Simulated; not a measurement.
## SnH$_{6}$O$_{4}$: nudged elastic band

- system: SnH$_{6}$O$_{4}$
- method: RKS BLYP-D4/def2-SVP

It belongs to a series of runs on one base structure; here: band between the two ends. Figures and captions count atoms from 1; the log counts them from 0 in places.

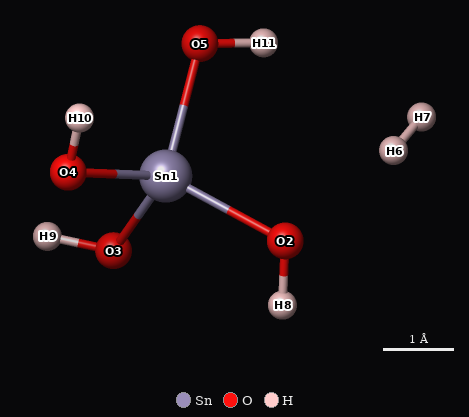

**Figure 1.** The starting structure (ball-and-stick view, seen at a tilt; atoms are numbered from 1 in the order of the input). Sticks mark near contacts. Bond lengths as drawn: H–H 0.77 Å, H–O 0.98 Å and O–Sn 2.01 Å.

Summary

| quantity | value |
| --- | --- |
| outcome | converged |
| highest image above the start | 1.070 eV |
| highest image above the end | 1.429 eV |
| hardware | 2 threads of Intel Xeon (Sapphire Rapids), 16 GiB of memory available, shared host |
| wall time | 3.8 min (CPU time 7.3 min) |
| peak memory | 0.18 GiB |

Whether the highest image is a saddle point, and of what order, was not checked.

Input
```yaml
crystal:
  periodic: [false, false, false]
  atoms:
    - { symbol: Sn, position_ang: [-0.559724, -0.404287, -0.014584] }
    - { symbol: O, position_ang: [0.848971, -0.123674, 1.397748] }
    - { symbol: O, position_ang: [0.081648, -1.995433, -1.055441] }
    - { symbol: O, position_ang: [-2.403204, -0.840839, 0.645518] }
    - { symbol: O, position_ang: [-0.711776, 1.337182, -0.999671] }
    - { symbol: H, position_ang: [2.211809, 1.53061, 0.320701] }
    - { symbol: H, position_ang: [2.569252, 2.054531, -0.11576] }
    - { symbol: H, position_ang: [1.341166, -0.962065, 1.529043] }
    - { symbol: H, position_ang: [-0.664875, -2.372128, -1.56732] }
    - { symbol: H, position_ang: [-2.877899, -0.001863, 0.826952] }
    - { symbol: H, position_ang: [0.164433, 1.778067, -0.967084] }
basis:
  gaussian: { orbitals: def2-SVP }
hamiltonian:
  xc: blyp
  dispersion: d4
neb:
  order_check: false
  images: 5
  f_tol: 0.05
  max_iterations: 60
  final_atoms:
    - { symbol: Sn, position_ang: [0.32941371, -0.18530803, -0.44396573] }
    - { symbol: O, position_ang: [0.79192568, 1.2512903, 1.5829464] }
    - { symbol: O, position_ang: [-0.35728519, -1.51593906, -1.8229475] }
    - { symbol: O, position_ang: [-0.6765005, -0.79862855, 1.23375116] }
    - { symbol: O, position_ang: [-0.40433382, 1.56070444, -1.14146673] }
    - { symbol: H, position_ang: [1.60204226, 0.95670711, 2.04702857] }
    - { symbol: H, position_ang: [2.02381344, -0.50073338, -0.43132665] }
    - { symbol: H, position_ang: [0.06948853, 0.70213433, 1.98885175] }
    - { symbol: H, position_ang: [-1.31970042, -1.40111862, -1.96022211] }
    - { symbol: H, position_ang: [-1.36857015, -1.45165856, 1.00949866] }
    - { symbol: H, position_ang: [-0.69049254, 1.38265103, -2.06204581] }
  initial_path:
    images:
      - { positions_ang: [[-0.559724, -0.404287, -0.014584], [0.848971, -0.123674, 1.397748], [0.081648, -1.995433, -1.055441], [-2.403204, -0.840839, 0.645518], [-0.711776, 1.337182, -0.999671], [2.211809, 1.53061, 0.320701], [2.569252, 2.054531, -0.11576], [1.341166, -0.962065, 1.529043], [-0.664875, -2.372128, -1.56732], [-2.877899, -0.001863, 0.826952], [0.164433, 1.778067, -0.967084]] }
      - { positions_ang: [[-0.44407528, -0.30272644, -0.11802228], [0.93391628, -0.01676995, 1.48396315], [0.077598, -1.79409031, -1.30656649], [-2.17742314, -0.87181935, 0.63415996], [-0.80943466, 1.43270643, -0.97889802], [2.1353352, 1.16147586, 0.46526213], [2.3670532, 1.51697564, -0.15308323], [1.27473919, -0.58738906, 1.89158954], [-0.61035694, -2.30104802, -1.62282104], [-2.66861622, -0.0962322, 0.91226719], [-0.07893463, 1.85901841, -1.20774892]] }
      - { positions_ang: [[-0.32842656, -0.20116587, -0.22146057], [1.01886156, 0.0901341, 1.5701783], [0.07354801, -1.59274761, -1.55769198], [-1.95164227, -0.90279969, 0.62280193], [-0.90709332, 1.52823085, -0.95812503], [2.05886139, 0.79234171, 0.60982327], [2.16485439, 0.97942028, -0.19040647], [1.20831238, -0.21271312, 2.25413607], [-0.55583888, -2.22996805, -1.67832207], [-2.45933343, -0.19060141, 0.99758239], [-0.32230225, 1.93996981, -1.44841384]] }
      - { positions_ang: [[-0.21277785, -0.09960531, -0.32489885], [1.10380684, 0.19703815, 1.65639344], [0.06949801, -1.39140492, -1.80881747], [-1.72586141, -0.93378004, 0.61144389], [-1.00475198, 1.62375528, -0.93735205], [1.98238759, 0.42320757, 0.7543844], [1.96265559, 0.44186492, -0.2277297], [1.14188556, 0.16196282, 2.61668261], [-0.50132083, -2.15888807, -1.73382311], [-2.25005065, -0.28497061, 1.08289758], [-0.56566988, 2.02092122, -1.68907875]] }
      - { positions_ang: [[-0.03204733, -0.12817288, -0.36458781], [0.99984645, 0.54845553, 1.6319111], [-0.07276306, -1.4329163, -1.81352748], [-1.37607444, -0.88872954, 0.81887965], [-0.80461259, 1.60273833, -1.00539028], [1.85560581, 0.60104075, 1.18526579], [1.98304154, 0.12766549, -0.29559535], [0.78441989, 0.34201999, 2.40740566], [-0.77411403, -1.90629826, -1.80928944], [-1.95622382, -0.6738666, 1.05843128], [-0.60727744, 1.80816449, -1.81340111]] }
      - { positions_ang: [[0.14868319, -0.15674046, -0.40427677], [0.89588607, 0.89987292, 1.60742875], [-0.21502412, -1.47442768, -1.81823749], [-1.02628747, -0.84367905, 1.02631541], [-0.60447321, 1.58172138, -1.07342851], [1.72882404, 0.77887393, 1.61614718], [2.00342749, -0.18653394, -0.363461], [0.42695421, 0.52207716, 2.1981287], [-1.04690722, -1.65370844, -1.88475578], [-1.66239698, -1.06276258, 1.03396497], [-0.64888499, 1.59540776, -1.93772346]] }
      - { positions_ang: [[0.32941371, -0.18530803, -0.44396573], [0.79192568, 1.2512903, 1.5829464], [-0.35728519, -1.51593906, -1.8229475], [-0.6765005, -0.79862855, 1.23375116], [-0.40433382, 1.56070444, -1.14146673], [1.60204226, 0.95670711, 2.04702857], [2.02381344, -0.50073338, -0.43132665], [0.06948853, 0.70213433, 1.98885175], [-1.31970042, -1.40111862, -1.96022211], [-1.36857015, -1.45165856, 1.00949866], [-0.69049254, 1.38265103, -2.06204581]] }
```

Run as:
```bash
dft run input.yaml --threads 2 --pin off --max-ram 3072MiB --backend cpu --events-out ev --progress --plain --runs-dir out
```

Log
```
Engine: dft, x86_64-unknown-linux-gnu
Functional definition: BLYP
  parameter beta = 0.0042
  parameter a = 0.04918
  parameter b = 0.132
  parameter c = 0.2533
  parameter d = 0.349
  exchange = b88_x(beta = beta)
  correlation = lyp_c(a = a, b = b, c = c, d = d)
1211 factors; their error is unknown
mean field evaluation 1: about -14084.9421 eV, gradient 1.1e2 eV
mean field evaluation 2: about -13979.1758 eV, gradient 2.4e2 eV
mean field evaluation 4: about -14107.9837 eV, gradient 1.2e1 eV
mean field evaluation 8: about -14108.2538 eV, gradient 9.3e-2 eV
mean field evaluation 16: about -14108.2538 eV, gradient 4.6e-5 eV
mean field -14108.25380164 eV, -518.4687642923 hartree, gradient 4.6e-5 eV, S^2 0.000000; 0 other end points of the search recorded, 0 dependent functions left out
the calculation of the forces begins
reference -14108.25416650 eV, -518.4687777009 hartree; 30, 30 occupied and 82, 82 virtual orbitals, 1211 factors
1211 factors; their error is unknown
mean field evaluation 32: about -14108.5943 eV, gradient 2.3e-5 eV
mean field -14108.59431740 eV, -518.4812780156 hartree, gradient 2.3e-5 eV, S^2 0.000000; 0 other end points of the search recorded, 0 dependent functions left out
[... from here on the field's lines of each further geometry are left out, up to the last ...]
NEB iter   1: max|band force component| = 4.781e1 eV/Å  barrier→ = 8.2268 eV  barrier← = 8.5859 eV  Δτ_max = 0.2000 Å  (201 SCF iters)
NEB iter   2: max|band force component| = 1.818e0 eV/Å  barrier→ = 1.2628 eV  barrier← = 1.6219 eV  Δτ_max = 0.1994 Å  (176 SCF iters)
NEB iter   3: max|band force component| = 1.417e0 eV/Å  barrier→ = 1.2084 eV  barrier← = 1.5675 eV  Δτ_max = 0.2000 Å  (160 SCF iters)
NEB iter   4: max|band force component| = 1.939e0 eV/Å  barrier→ = 1.1665 eV  barrier← = 1.5256 eV  Δτ_max = 0.1026 Å  (168 SCF iters)
NEB iter   5: max|band force component| = 4.174e-1 eV/Å  barrier→ = 1.1415 eV  barrier← = 1.5006 eV  CI = image 3  Δτ_max = 0.1754 Å  (154 SCF iters)
NEB iter   6: max|band force component| = 3.240e-1 eV/Å  barrier→ = 1.1152 eV  barrier← = 1.4743 eV  CI = image 3  Δτ_max = 0.1953 Å  (156 SCF iters)
NEB iter   7: max|band force component| = 1.362e0 eV/Å  barrier→ = 1.0971 eV  barrier← = 1.4562 eV  CI = image 3  Δτ_max = 0.1003 Å  (156 SCF iters)
NEB iter   8: max|band force component| = 2.421e-1 eV/Å  barrier→ = 1.0898 eV  barrier← = 1.4489 eV  CI = image 3  Δτ_max = 0.1670 Å  (150 SCF iters)
NEB iter   9: max|band force component| = 3.044e-1 eV/Å  barrier→ = 1.0790 eV  barrier← = 1.4381 eV  CI = image 3  Δτ_max = 0.0837 Å  (152 SCF iters)
NEB iter  10: max|band force component| = 1.173e-1 eV/Å  barrier→ = 1.0744 eV  barrier← = 1.4335 eV  CI = image 3  Δτ_max = 0.1635 Å  (153 SCF iters)
NEB iter  11: max|band force component| = 1.542e-1 eV/Å  barrier→ = 1.0716 eV  barrier← = 1.4307 eV  CI = image 3  Δτ_max = 0.0834 Å  (151 SCF iters)
NEB iter  12: max|band force component| = 1.032e-1 eV/Å  barrier→ = 1.0706 eV  barrier← = 1.4297 eV  CI = image 3  Δτ_max = 0.0845 Å  (152 SCF iters)
NEB iter  13: max|band force component| = 3.169e-1 eV/Å  barrier→ = 1.0701 eV  barrier← = 1.4292 eV  CI = image 3  Δτ_max = 0.0422 Å  (154 SCF iters)
NEB iter  14: max|band force component| = 1.167e-1 eV/Å  barrier→ = 1.0700 eV  barrier← = 1.4291 eV  CI = image 3  Δτ_max = 0.0835 Å  (148 SCF iters)
NEB iter  15: max|band force component| = 1.138e-1 eV/Å  barrier→ = 1.0699 eV  barrier← = 1.4290 eV  CI = image 3  Δτ_max = 0.0836 Å  (148 SCF iters)
NEB iter  16: max|band force component| = 1.341e-1 eV/Å  barrier→ = 1.0699 eV  barrier← = 1.4290 eV  CI = image 3  Δτ_max = 0.0420 Å  (140 SCF iters)
NEB iter  17: max|band force component| = 1.273e-1 eV/Å  barrier→ = 1.0699 eV  barrier← = 1.4290 eV  CI = image 3  Δτ_max = 0.0419 Å  (133 SCF iters)
NEB iter  18: max|band force component| = 5.564e-2 eV/Å  barrier→ = 1.0699 eV  barrier← = 1.4290 eV  CI = image 3  Δτ_max = 0.0788 Å  (133 SCF iters)
the calculation of the forces begins
reference -14108.50060955 eV, -518.4778343156 hartree; 30, 30 occupied and 82, 82 virtual orbitals, 1211 factors
1211 factors; their error is unknown
mean field -14107.14941886 eV, -518.4281789738 hartree, gradient 2.2e-5 eV, S^2 0.000000; 1 other end points of the search recorded, 0 dependent functions left out
the calculation of the forces begins
reference -14107.14978026 eV, -518.4281922549 hartree; 30, 30 occupied and 82, 82 virtual orbitals, 1211 factors
NEB iter  19: max|band force component| = 4.810e-2 eV/Å  barrier→ = 1.0699 eV  barrier← = 1.4289 eV  CI = image 3  Δτ_max = 0.0000 Å  (283 SCF iters)
```

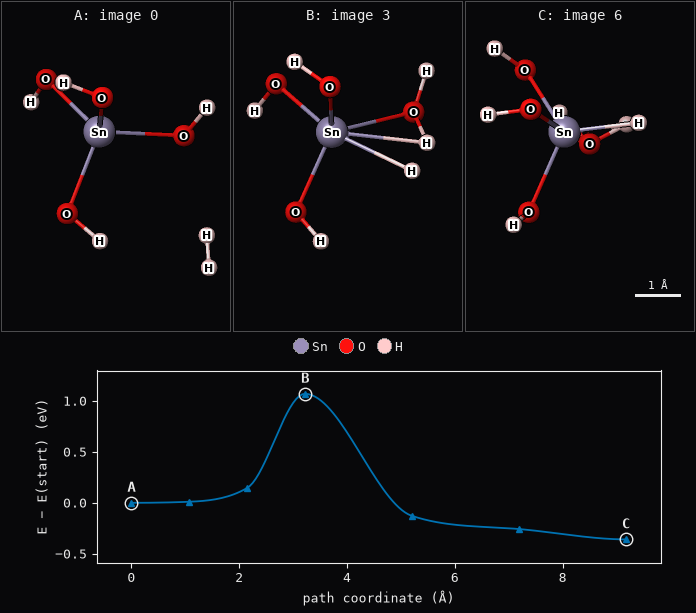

**Figure 2.** Images of the last band (counted from 0; ball-and-stick, seen at a tilt) above the energy along the path; the line is a cubic interpolation that uses the forces. The highest image is number 3, 1.070 eV above the start and 1.429 eV above the end (the climbing image); the end lies 0.359 eV below the start. The path is 9.17 Å long. The band converged in 19 iterations.

```
Total energy: -14107.60464429 eV, -518.4449081997 hartree
Atom 0 at    -0.217357    -0.024127    -0.205693 Å, force     0.003915    -0.003339    -0.001341 eV/Å
Atom 1 at     1.068896     0.219826     1.547567 Å, force     0.008229     0.004167    -0.010494 eV/Å
Atom 2 at     0.416890    -1.609062    -1.264540 Å, force     0.000315    -0.001212     0.000002 eV/Å
Atom 3 at    -1.830159    -0.804863     0.710287 Å, force     0.001510     0.002518    -0.001622 eV/Å
Atom 4 at    -1.057764     1.633556    -0.981142 Å, force    -0.002136     0.001524     0.001620 eV/Å
Atom 5 at     1.749348     0.546039     0.554328 Å, force    -0.008156    -0.007239     0.009904 eV/Å
Atom 6 at     1.743831     0.800792    -0.461672 Å, force    -0.002521     0.003544     0.001673 eV/Å
Atom 7 at     1.324882    -0.597847     2.031017 Å, force    -0.000343     0.001882     0.000566 eV/Å
Atom 8 at    -0.340724    -2.231831    -1.312346 Å, force    -0.001833    -0.001358    -0.000121 eV/Å
Atom 9 at    -2.504920    -0.098177     0.789520 Å, force    -0.000916    -0.001629     0.000848 eV/Å
Atom 10 at    -0.353121     2.165794    -1.407224 Å, force     0.001934     0.001141    -0.001036 eV/Å
Dipole moment:     0.088454    -0.010561     0.153868 e Å
this run last wrote the band of iteration 19 to [file]
```

The last band as extended XYZ (Å, eV, eV/Å)
```
11
Properties=species:S:1:pos:R:3:forces:R:3 image=0 energy=-14108.67414
Sn   -0.5597   -0.4043   -0.0146   -0.0016  -0.0119   0.0014
O     0.8490   -0.1237    1.3977    0.0002  -0.0010  -0.0027
O     0.0816   -1.9954   -1.0554   -0.0007   0.0005  -0.0025
O    -2.4032   -0.8408    0.6455   -0.0028   0.0066   0.0027
O    -0.7118    1.3372   -0.9997    0.0097  -0.0003   0.0059
H     2.2118    1.5306    0.3207   -0.0002  -0.0028   0.0014
H     2.5693    2.0545   -0.1158    0.0001   0.0015  -0.0004
H     1.3412   -0.9621    1.5290   -0.0054   0.0079  -0.0047
H    -0.6649   -2.3721   -1.5673    0.0024   0.0026   0.0028
H    -2.8779   -0.0019    0.8270    0.0015  -0.0049  -0.0008
H     0.1644    1.7781   -0.9671   -0.0031   0.0016  -0.0031
11
Properties=species:S:1:pos:R:3:forces:R:3 image=1 energy=-14108.66360
Sn   -0.5614   -0.2946    0.0487   -0.0042  -0.0037   0.0004
O     0.7306    0.0644    1.5524   -0.0013  -0.0023  -0.0027
O     0.2820   -1.7640   -1.0264   -0.0044  -0.0067   0.0044
O    -2.3784   -0.9443    0.5967   -0.0062  -0.0002  -0.0001
O    -0.8593    1.4593   -0.8782    0.0017  -0.0036  -0.0022
H     2.2774    1.1905    0.1167    0.0050   0.0095  -0.0012
H     2.6364    1.4861   -0.4965    0.0112   0.0126   0.0013
H     1.2209   -0.7614    1.7517    0.0020  -0.0001  -0.0053
H    -0.4095   -2.2037   -1.5647   -0.0035  -0.0026  -0.0017
H    -2.9354   -0.1687    0.8200   -0.0047   0.0009   0.0010
H    -0.0035    1.9365   -0.9203    0.0043  -0.0038   0.0062
11
Properties=species:S:1:pos:R:3:forces:R:3 image=2 energy=-14108.52814
Sn   -0.3906   -0.1442    0.0430   -0.0617  -0.0449   0.0856
O     0.8033    0.2057    1.6416   -0.0840   0.0011   0.0311
O     0.4327   -1.5518   -1.1334    0.0023   0.0195   0.0485
O    -2.1347   -0.9054    0.6634   -0.1004  -0.0367  -0.0065
O    -0.9323    1.5663   -0.8556    0.0357  -0.0271   0.0449
H     2.0815    0.8094    0.1194    0.1171   0.0965  -0.1623
H     2.1980    0.9551   -0.6318    0.1550   0.0551  -0.0677
H     1.1438   -0.6486    1.9843   -0.0546  -0.0100  -0.0214
H    -0.2904   -2.1635   -1.3922    0.0155   0.0193  -0.0217
H    -2.7429   -0.1528    0.8188   -0.0796  -0.0215   0.0218
H    -0.1687    2.0297   -1.2574    0.0547  -0.0513   0.0477
11
Properties=species:S:1:pos:R:3:forces:R:3 image=3 energy=-14107.60428
Sn   -0.2174   -0.0241   -0.2057    0.0039  -0.0033  -0.0013
O     1.0689    0.2198    1.5476    0.0082   0.0042  -0.0105
O     0.4169   -1.6091   -1.2645    0.0003  -0.0012   0.0000
O    -1.8302   -0.8049    0.7103    0.0015   0.0025  -0.0016
O    -1.0578    1.6336   -0.9811   -0.0021   0.0015   0.0016
H     1.7493    0.5460    0.5543   -0.0082  -0.0072   0.0099
H     1.7438    0.8008   -0.4617   -0.0025   0.0035   0.0017
H     1.3249   -0.5978    2.0310   -0.0003   0.0019   0.0006
H    -0.3407   -2.2318   -1.3123   -0.0018  -0.0014  -0.0001
H    -2.5049   -0.0982    0.7895   -0.0009  -0.0016   0.0008
H    -0.3531    2.1658   -1.4072    0.0019   0.0011  -0.0010
11
Properties=species:S:1:pos:R:3:forces:R:3 image=4 energy=-14108.80235
Sn    0.0498    0.1523   -0.5394    0.0386   0.0217  -0.0159
O     1.1936    0.2841    1.6720    0.0253  -0.0108   0.0215
O     0.3605   -1.6472   -1.4002   -0.0159   0.0098  -0.0375
O    -1.2329   -0.5325    0.9090    0.0836   0.0580   0.0060
O    -1.2930    1.4671   -1.3037   -0.0373  -0.0257  -0.0239
H     2.0209   -0.2236    1.5569    0.0528  -0.1254   0.1642
H     1.5937    0.8795   -0.8755   -0.0186   0.0292  -0.0670
H     0.5360   -0.3177    2.0929   -0.1145   0.0326  -0.0225
H    -0.4049   -2.2171   -1.1759    0.0011   0.0050  -0.0048
H    -2.0460    0.0146    0.8580    0.0694  -0.0061   0.0224
H    -0.7780    2.1408   -1.7940   -0.0846   0.0117  -0.0426
11
Properties=species:S:1:pos:R:3:forces:R:3 image=5 energy=-14108.93135
Sn    0.2353   -0.0973   -0.5751   -0.0087   0.0091  -0.0365
O     1.0300    0.9001    1.7881   -0.0048   0.0123   0.0053
O    -0.0642   -1.6307   -1.8603   -0.0202   0.0047  -0.0048
O    -0.8521   -0.7532    1.0463   -0.0024  -0.0005  -0.0026
O    -0.9521    1.4633   -1.0594    0.0537  -0.0325  -0.0217
H     1.8039    0.3874    2.0989   -0.0174   0.0137   0.0049
H     1.9368    0.0896   -0.7721   -0.0020  -0.0215   0.0081
H     0.2506    0.3102    1.9926    0.0019   0.0171   0.0138
H    -0.9066   -2.0794   -1.6398    0.0007   0.0094  -0.0142
H    -1.7441   -0.3538    0.9482    0.0221  -0.0204   0.0175
H    -0.7376    1.7638   -1.9672   -0.0229   0.0085   0.0303
11
Properties=species:S:1:pos:R:3:forces:R:3 image=6 energy=-14109.03322
Sn    0.3294   -0.1853   -0.4440    0.0056  -0.0148   0.0034
O     0.7919    1.2513    1.5829   -0.0092   0.0127  -0.0007
O    -0.3573   -1.5159   -1.8229    0.0023   0.0029   0.0011
O    -0.6765   -0.7986    1.2338   -0.0041   0.0053  -0.0051
O    -0.4043    1.5607   -1.1415    0.0150   0.0025   0.0268
H     1.6020    0.9567    2.0470   -0.0153  -0.0080  -0.0094
H     2.0238   -0.5007   -0.4313   -0.0079   0.0021  -0.0099
H     0.0695    0.7021    1.9889    0.0125  -0.0016   0.0076
H    -1.3197   -1.4011   -1.9602    0.0031   0.0009  -0.0015
H    -1.3686   -1.4517    1.0095    0.0049   0.0045   0.0029
H    -0.6905    1.3827   -2.0620   -0.0068  -0.0066  -0.0151
```
